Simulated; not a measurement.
## Single-point calculation, with input and output: Al$_{4}$CN$_{4}$O

Al$_{4}$CN$_{4}$O (slab, 10 atoms in the cell), computed with DFT PBE+D3(BJ), scalar-relativistic, plane waves, PAW, PAW set soft_1, no spin polarisation.

Figures and captions count atoms from 1; the log counts them from 0 in places.

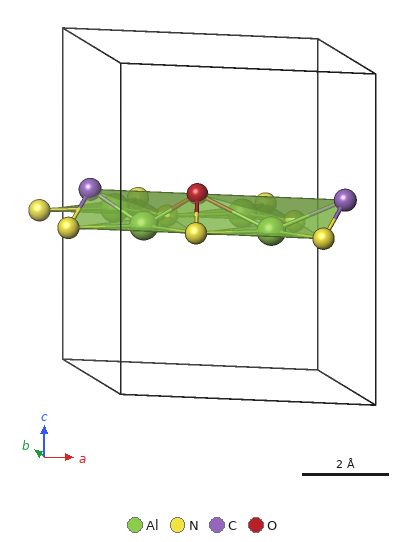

Fig. 1: The structure as given in the input (polyhedral view of the cell of the calculation, with the vacuum cut short, seen slightly off an axis; polyhedra are completed across the faces of the cell). An atom can appear more than once, as a periodic image.

Results in brief

- outcome: converged
- electrons treated: 42
- free energy: −4496.1573 eV
- work function, top face: 3.43 eV
- work function, bottom face: 2.46 eV
- Fermi energy: −0.833 eV
- gap on the k-point mesh: none (metallic)
- work function (upper face): 3.43 eV
- largest force (length of the vector): 18.923 eV/Å
- hardware: 1 thread of Intel Xeon @ 2.50GHz (Skylake/Cascade Lake), 32 GiB of memory available, shared host
- wall time: 47 s
- peak memory: 0.83 GiB

Notes

Warnings of the run: the exchange-correlation potential is rough where the density is thin.

Input file
```yaml
crystal:
  lattice:
    - [6.2421699814, 1.0e-10, 0.0]
    - [-3.1210849907, 5.4058777786, 0.0]
    - [0.0, 0.0, 18.0]
  atoms:
    - { symbol: Al, position: [0.1666666667, 0.3333333333, 0.2222222222] }
    - { symbol: Al, position: [0.1666666667, 0.8333333333, 0.2222222222] }
    - { symbol: Al, position: [0.6666666667, 0.3333333333, 0.2222222222] }
    - { symbol: Al, position: [0.6666666667, 0.8333333333, 0.2222222222] }
    - { symbol: "N", position: [0.3333333333, 0.1666666667, 0.2222222222] }
    - { symbol: "N", position: [0.3333333333, 0.6666666667, 0.2222222222] }
    - { symbol: "N", position: [0.8333333333, 0.1666666667, 0.2222222222] }
    - { symbol: "N", position: [0.8333333333, 0.6666666667, 0.2222222222] }
    - { symbol: C, position: [-0.043596752, 0.3333333333, 0.2666666667] }
    - { symbol: O, position: [0.3769300853, 0.3333333333, 0.2666666667] }
basis:
  ecutwfc: 420
kpoints:
  mp_grid: { grid: [6, 6, 1] }
hamiltonian:
  xc: pbe
  pseudopotentials: { kind: paw, paw: { folder: soft_1 } }
  dispersion: d3bj
scf:
  occupations: { method: gaussian, width: 0.05 }
output:
  forces: true
  eigenvalues: true
  write_density: true
  write_potential: true
  elf: true
  volumetric_format: npy
efield:
  axis: 3
  dipole_correction: true
  ramp_width: 0.04
```

Launched with:
```bash
dft run input.yaml --threads 1 --pin off --max-ram 3072MiB --backend cpu --events-out ev --progress --plain --runs-dir out
```

Log
```
Engine: dft, x86_64-unknown-linux-gnu
Pseudopotentials: kind: paw
Pseudopotential: Al, paw, valence charge 3, recommended cutoff 420 eV (normal), [file]
Pseudopotential: N, paw, valence charge 5, recommended cutoff 420 eV (normal), [file]
Pseudopotential: C, paw, valence charge 4, recommended cutoff 420 eV (normal), [file]
Pseudopotential: O, paw, valence charge 6, recommended cutoff 420 eV (normal), [file]
Functional definition: PBE
  parameter kappa = 0.804
  parameter beta = 0.06672455060314922
  exchange = pbe_x(kappa = kappa, mu = beta*pi^2/3)
  correlation = pbe_c(beta = beta)
Crystal: 10 atoms, lattice volume = 607.399 Å³
Basis set: ecut = 420 eV, 11905 PW (Γ), exchange–correlation on 90×90×250 points (8 copies of the dense FFT grid, shifted against one another)
Bands: 31, of which v1, the nominal top of the filled ones, is band 21 counted from 1 (20 counted from 0)
Symmetry: 1 space group operations
Space group: P1 (ITA 1), of the structure as read, at distance tolerance 8.5e-5 Å
k-points: 20 of 36 (time reversal used)
Non-local potential: Al, projectors of the file, l = 0: 2, l = 1: 2, l = 2: 1
Non-local potential: N, projectors of the file, l = 0: 2, l = 1: 2, l = 2: 1
Non-local potential: C, projectors of the file, l = 0: 2, l = 1: 2, l = 2: 1
Non-local potential: O, projectors of the file, l = 0: 2, l = 1: 2, l = 2: 1
PAW form: soft (Blöchl's): semilocal exchange-correlation on the pseudo side does not see the compensation charge
PAW one-centre angular grid: Al, 110 points (default); XC on 64 Gauss nodes
PAW one-centre angular grid: N, 110 points (default); XC on 64 Gauss nodes
PAW one-centre angular grid: C, 110 points (default); XC on 64 Gauss nodes
PAW one-centre angular grid: O, 110 points (default); XC on 64 Gauss nodes
Initial density: superposition of atomic densities (neutral atoms: chi_scale 0, normalization atom)
Initial wavefunctions: pseudopotential atomic-orbital guess
Functional: x = pbe(κ = 0.804, μ = 0.2195149727645171), c = pbe(β = 0.06672455060314922)
SCF iter   1: F=—  HF=-4514.162918 eV  |F-HF|=—  |Δ(HF+E_count)|=         —  Δρ=8.46e-2  dr2=5.59e1  ethr=3.10e-3  p=-0.000 e·Å  D=-5.28e-8 V/Å  ΔV_dip=0.00 eV  dr2_dipole=1.98e-1  V_vac-E_F(+/−)=8.87/8.87 eV  ⟨swp⟩=7.9  Hψ=3499  notcnv=0  defer=18
efield: sawtooth ramp at fractional position 0.7244 (placed from the atoms, in the widest stretch of the axis that holds none; the zero of the levels goes with the place), width 0.0400; the density the first Hamiltonian is built on has a dipole p = -0.000 e·Å; the dipole correction subtracts the counter field D = -5.28e-8 V/Å, which shifts the + side's vacuum level by +0.00 eV against the − side's; the planar-averaged density in the ramp window peaks in size at 1.8e-6 e/Å³
preconditioner: auto → Resta (q_TF=auto, 1.748 Å⁻¹)  ε∞=1.5  [insulator: Δε(μ)=1.023 eV  Ē_g=13.285 eV  σ=0.050 eV  W_gap=1.00  n_scr=52 (ndim 8)  ℏωp=9.3 eV  f_vac=0.694  D(μ)=0.00/eV (n_scr^D=0)  ε∞_Penn≈1.5  vacuum switching on, ρ_ref=1.3e-2 e/Å³]
SCF iter   2: F=—  HF=-4498.411396 eV  |F-HF|=—  |Δ(HF+E_count)|=    1.58e1  Δρ=4.21e-2  dr2=9.45e0  ethr=3.10e-3  p=-0.427 e·Å  D=-1.27e-1 V/Å  ΔV_dip=2.29 eV  dr2_dipole=2.48e-1  V_vac-E_F(+/−)=4.51/2.22 eV  ⟨swp⟩=5.5  Hψ=2307  notcnv=0  defer=62
preconditioner: auto → LDOS  [insulator: Δε(μ)=0.097 eV  Ē_g=9.835 eV  σ=0.050 eV  W_gap=0.82  n_scr=52 (ndim 8)  ℏωp=9.3 eV  f_vac=0.721  D(μ)=1.24/eV (n_scr^D=2)  ε∞_Penn≈1.9  β→1.0]
SCF iter   3: F=—  HF=-4496.421236 eV  |F-HF|=—  |Δ(HF+E_count)|=    1.99e0  Δρ=1.06e-2  dr2=1.23e0  ethr=3.10e-3  p=-0.090 e·Å  D=-2.67e-2 V/Å  ΔV_dip=0.48 eV  dr2_dipole=3.24e-2  V_vac-E_F(+/−)=4.10/3.62 eV  ⟨swp⟩=4.2  Hψ=1613  notcnv=0  defer=61
SCF iter   4: F=—  HF=-4496.176881 eV  |F-HF|=—  |Δ(HF+E_count)|=   2.44e-1  Δρ=3.64e-3  dr2=1.13e-1  ethr=2.92e-3  p=-0.237 e·Å  D=-7.07e-2 V/Å  ΔV_dip=1.27 eV  dr2_dipole=6.58e-3  V_vac-E_F(+/−)=3.70/2.43 eV  ⟨swp⟩=3.4  Hψ=1023  notcnv=0  defer=61
SCF iter   5: F=—  HF=-4496.157746 eV  |F-HF|=—  |Δ(HF+E_count)|=   1.91e-2  Δρ=1.21e-3  dr2=1.24e-2  ethr=2.70e-4  p=-0.199 e·Å  D=-5.93e-2 V/Å  ΔV_dip=1.07 eV  dr2_dipole=7.27e-4  V_vac-E_F(+/−)=3.49/2.42 eV  ⟨swp⟩=2.9  Hψ=1205  notcnv=0  defer=64
SCF iter   6: F=—  HF=-4496.157284 eV  |F-HF|=—  |Δ(HF+E_count)|=   4.62e-4  Δρ=5.66e-4  dr2=2.48e-3  ethr=2.96e-5  p=-0.186 e·Å  D=-5.54e-2 V/Å  ΔV_dip=1.00 eV  dr2_dipole=2.94e-5  V_vac-E_F(+/−)=3.46/2.46 eV  ⟨swp⟩=2.1  Hψ=1006  notcnv=0  defer=64
SCF iter   7: F=—  HF=-4496.157401 eV  |F-HF|=—  |Δ(HF+E_count)|=   1.17e-4  Δρ=1.81e-4  dr2=3.01e-4  ethr=5.91e-6  p=-0.183 e·Å  D=-5.46e-2 V/Å  ΔV_dip=0.98 eV  dr2_dipole=1.21e-5  V_vac-E_F(+/−)=3.44/2.46 eV  ⟨swp⟩=2.3  Hψ=919  notcnv=0  defer=64
SCF iter   8: F=—  HF=-4496.157467 eV  |F-HF|=—  |Δ(HF+E_count)|=   6.60e-5  Δρ=7.79e-5  dr2=5.16e-5  ethr=7.16e-7  p=-0.182 e·Å  D=-5.41e-2 V/Å  ΔV_dip=0.97 eV  dr2_dipole=8.95e-7  V_vac-E_F(+/−)=3.43/2.46 eV  ⟨swp⟩=2.7  Hψ=958  notcnv=0  defer=64
SCF iter   9: F=—  HF=-4496.157339 eV  |F-HF|=—  |Δ(HF+E_count)|=   1.28e-4  Δρ=3.44e-5  dr2=1.10e-5  ethr=1.23e-7  p=-0.181 e·Å  D=-5.39e-2 V/Å  ΔV_dip=0.97 eV  dr2_dipole=2.69e-7  V_vac-E_F(+/−)=3.43/2.46 eV  ⟨swp⟩=2.0  Hψ=883  notcnv=0  defer=64
SCF iter  10: F=—  HF=-4496.157342 eV  |F-HF|=—  |Δ(HF+E_count)|=   2.74e-6  Δρ=1.74e-5  dr2=2.45e-6  ethr=2.61e-8  p=-0.181 e·Å  D=-5.39e-2 V/Å  ΔV_dip=0.97 eV  dr2_dipole=8.72e-8  V_vac-E_F(+/−)=3.43/2.46 eV  ⟨swp⟩=2.0  Hψ=857  notcnv=0  defer=64
SCF iter  11: F=—  HF=-4496.157343 eV  |F-HF|=—  |Δ(HF+E_count)|=   9.76e-7  Δρ=7.01e-6  dr2=3.14e-7  ethr=5.83e-9  p=-0.181 e·Å  D=-5.39e-2 V/Å  ΔV_dip=0.97 eV  dr2_dipole=1.21e-9  V_vac-E_F(+/−)=3.43/2.46 eV  ⟨swp⟩=2.0  Hψ=896  notcnv=0  defer=64
SCF iter  12: F=-4496.157343 eV  HF=-4496.157343 eV  |F-HF|=1.68e-7  |Δ(HF+E_count)|=   3.74e-7  Δρ=2.49e-6  dr2=4.26e-8  ethr=2.38e-10  p=-0.181 e·Å  D=-5.39e-2 V/Å  ΔV_dip=0.97 eV  dr2_dipole=1.85e-9  V_vac-E_F(+/−)=3.43/2.46 eV  ⟨swp⟩=23.9  Hψ=6574  notcnv=0
SCF 1 converged in 12 iterations: F = -4496.157343 eV  dr2 = 4.26e-8
  greatest PAW one-centre occupation: 0.882 electrons in one spin orbital (limit 2), on the O atom at site 9 (counted from 0), in its partial waves of l = 0
```

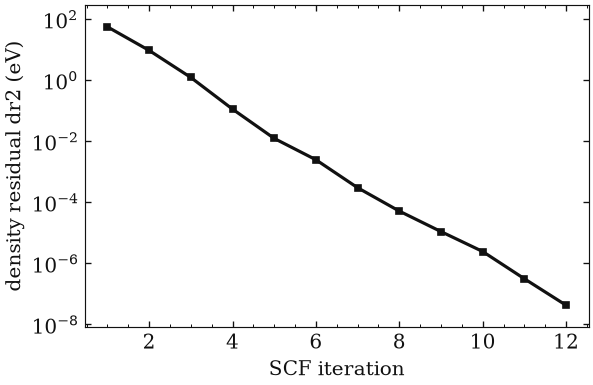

Fig. 2: Convergence of the self-consistent field: density residual dr2 against the SCF iteration. The residual falls at every step.

```
WARN: The output density's exchange-correlation potential varies sharply where the density is thin. Do not read a vacuum level from v_tot or v_xc, or from such a field of the output density. On a cell that repeats whose density bears no net charge and no dipole along the vacuum's axis use v_es (v_loc + v_h of the components); under efield.dipole_correction with no amplitude use v_es + v_field, which holds any external_charges[].barrier, or the levels of the report's work_function block, which leave it out; under a non-zero efield.amplitude the vacuum is tilted and has no level; on a cell that repeats and bears such a dipole with no correction it is tilted too, and efield.dipole_correction with no amplitude gives each side of its ramp a level where efield: is served; in a cell that repeats whose density bears a net charge (total_charge, or a fill off its count) it is curved and has none; of a slab under crystal.periodic whose density bears no net charge use v_es, which has a level on each side, short of where the two are joined; of another it falls or rises all the way out and has none; of a slab beside external_charges read slab_vacuum_level instead, which it has where they leave it neutral. The grid or the basis barely resolves most such structure, and the values can differ between equally converged runs; as a rule a tighter scf.convergence.dr2_threshold does not remove it. Where the density itself ripples (under the LDA too) a higher basis.ecutwfc lessens it. The files hold the spikes' plane waves up to the density's cutoff. Files: v_tot_of_output_density and the like, and their columns of v_z.tsv (output.write_potential); v_xc_of_output_density and the like, and their columns of v_comp_z.tsv (output.write_potential_components). Measured: with its Gaussian average of σ = 0.25 Å subtracted twice, the exchange-correlation potential is over 0.1 eV at 6 of the grid points where the equally averaged density (valence and model cores) is under 1e-3 e/Å³, and 0.141 eV at the most among them, at an averaged density of 7.3e-8 e/Å³. The input density's (outcome.potential() and, of a run that writes arrays, v_tot and v_xc) is over 0.1 eV, so measured, at 237 points of its own thin density, 0.139 eV at the most. See output.write_potential in the manual, Limitations
SCF converged after 12 iterations
Free energy (F): -4496.157343 eV
Harris-Foulkes:  -4496.157343 eV  (|F-HF|=1.68e-7)
Internal energy: -4496.155034 eV  (E = F + TS)
E sigma→0 (E₀):  -4496.156188 eV
Entropy (-TS):   -0.002310 eV (-0.231 meV/atom)
Fermi energy:    -0.832961 eV
Dipole field:    D = -0.053855 V/Å  (p = -0.180774 e·Å, saw-weighted, corrected)
Work function:   Φ+ = 3.4264 eV   Φ− = 2.4569 eV
Levels:          The Fermi level and band energies are counted from a zero that moves with the ramp; work functions are not
--- Per-component energies (eV) ---
  E_band       = -418.554749
  E_kinetic    = 908.944503
  E_local      = -12810.899388  (includes V_loc(G=0)·N_el)
  E_nonlocal   = 266.986215
  E_hartree    = 5973.723024
  E_xc         = -514.586734
  E_vxc        = -576.035361  (∫ρ·V_xc dr)
  E_paw        = -2660.486398  (= ΣΔE_a)
  E_vpaw       = -154.544750  (= ΣTr[D̂ρ^β])
  E_aug_tail   = 0.004482  (compensation charges beyond the density's cutoff)
  E_efield     = 0.004868  (sawtooth field / dipole correction)
  E_vefield    = -0.464185  (∫n·V_field dr)
  E_ewald      = 4341.151846
  E_disp       = -0.997452  (pairwise vdW)
  E_smearing   = -0.002310  (= −TS)
  E_closure    = 0.000000  (closes the sum)
  Σ components = -4496.157343   (vs F -4496.157343, Δ=0.00e0)
--- Forces (eV/Å), atoms counted from 1 ---
  atom   1  Al     5.94120856     2.09072985    -9.33602813
  atom   2  Al    -0.04399743    -1.72721004     0.09191552
  atom   3  Al    -0.73252033     2.20179683     1.41197452
  atom   4  Al     0.08349337    -2.22992015    -0.84649657
  atom   5  N      3.29032238   -10.22429679    -9.00940341
  atom   6  N     -0.32672766     3.14588364    -2.20283124
  atom   7  N     -1.53383579    -7.10223333    -7.18866577
  atom   8  N     -0.41364146     1.59901497    -1.33229481
  atom   9  C    -11.45597018     4.40311161    14.40344467
  atom  10  O      5.19173145     7.84314266    14.00789092
  max |Σ_I F_I| component: 4.94e-4 eV/Å
--- Band table (eV; the first three rows and the last of 20) ---
  k-point 0: bands = ["-27.8279", "-22.9660", "-16.6363", "-15.9815", "-15.3068", "-12.6076", "-12.1038", "-10.4549", "-9.9557", "-9.7637", "-9.3252", "-7.3433", "-6.3587", "-5.7183", "-5.2731", "-4.7883", "-4.6033", "-4.1710", "-3.5621", "-2.7983", "-1.2140", "-0.8659", "-0.3386", "0.8333", "1.3146", "1.4936", "1.8607", "2.0576", "2.5312", "2.9968", "3.0876"]
  k-point 1: bands = ["-27.8276", "-22.9644", "-16.7249", "-15.9856", "-15.2230", "-12.5262", "-12.0229", "-10.4369", "-9.9437", "-9.8387", "-9.3107", "-7.6149", "-6.3529", "-5.9824", "-5.3145", "-4.7300", "-4.6258", "-4.0296", "-3.4838", "-2.7741", "-1.1053", "-0.7577", "-0.1385", "0.9243", "1.4739", "1.5583", "1.9226", "2.0643", "2.5806", "3.0125", "3.1627"]
  k-point 2: bands = ["-27.8271", "-22.9612", "-16.8720", "-16.0055", "-15.0708", "-12.3537", "-11.8516", "-10.3938", "-10.0291", "-9.8739", "-9.2721", "-8.1098", "-6.4841", "-6.3198", "-5.3973", "-4.7349", "-4.6101", "-3.8342", "-3.3151", "-2.6860", "-0.8837", "-0.5454", "0.2921", "1.0922", "1.5357", "1.6907", "1.9741", "2.3597", "2.7615", "3.0605", "3.2693"]
  k-point 19: bands = ["-27.8245", "-22.9767", "-16.5579", "-16.3486", "-15.0101", "-12.4736", "-11.7201", "-10.6081", "-10.1861", "-9.7737", "-9.3471", "-7.2757", "-6.4207", "-6.1107", "-5.7020", "-5.0944", "-4.5271", "-4.0552", "-3.6745", "-2.6105", "-1.2553", "-0.5668", "0.8021", "0.8662", "1.4959", "1.5424", "2.3410", "2.4241", "3.0263", "3.0570", "3.2401"]
```

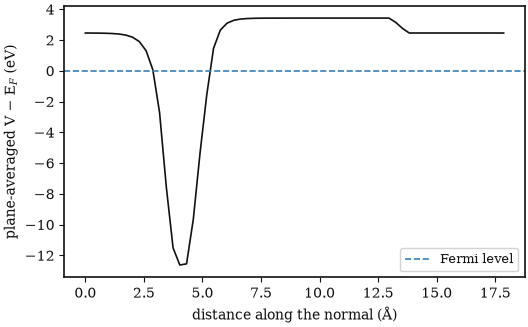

Fig. 3: Plane average of the electrostatic potential energy of an electron across the cell, from the Fermi level. The vacuum level lies 3.43 eV above the Fermi level on the upper side and 2.46 eV on the lower.

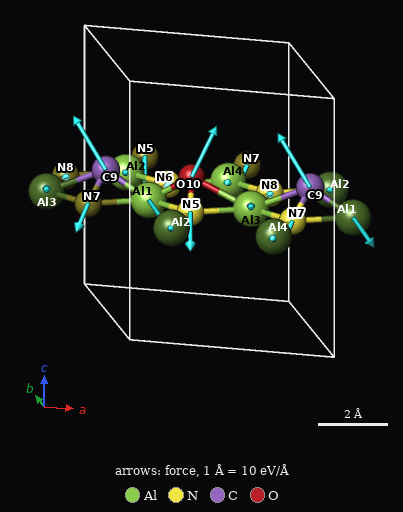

Fig. 4: Forces on the atoms as teal arrows (ball-and-stick view of the cell of the calculation, with the vacuum cut short, seen slightly off an axis; neighbours outside the cell are drawn fainter; atoms are numbered from 1 in the order of the input). The largest act on C9 (18.92 eV/Å); O10 (16.87 eV/Å); N5 (14.02 eV/Å); Al1 (11.26 eV/Å), among others. The geometry is not a stationary point of this energy.

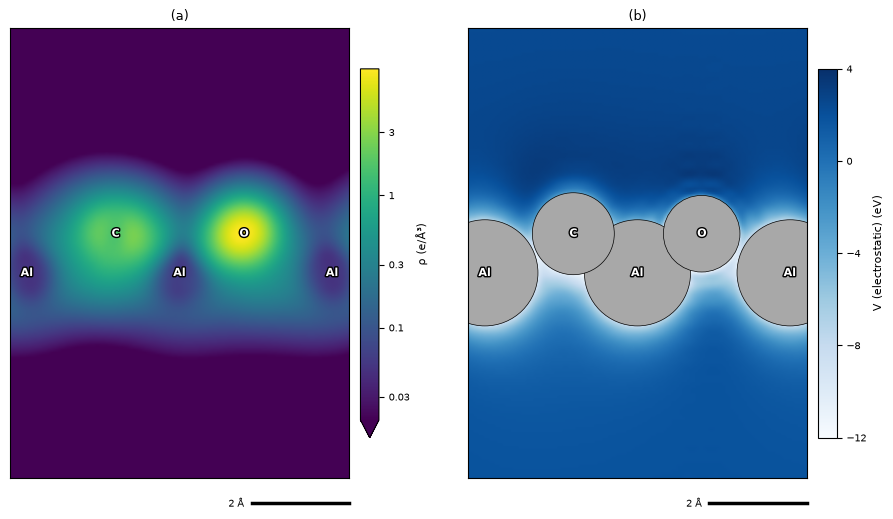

Fig. 5: (a) valence charge density (pseudo); (b) electrostatic potential (local pseudopotential plus Hartree) felt by an electron on the (010) plane of the calculation cell, a cut from vacuum to vacuum. Grey discs, where drawn, cover atomic cores. The section cuts through Al, C and O sites. Al–O (1.54 Å): ρ is about 1.2 e/Å³ halfway. Al–C (1.54 Å): ρ is about 1.2 e/Å³ halfway. The density dies away to nearly zero in the vacuum. In a PAW calculation such maps are meaningful between the atoms, not at the nuclei.
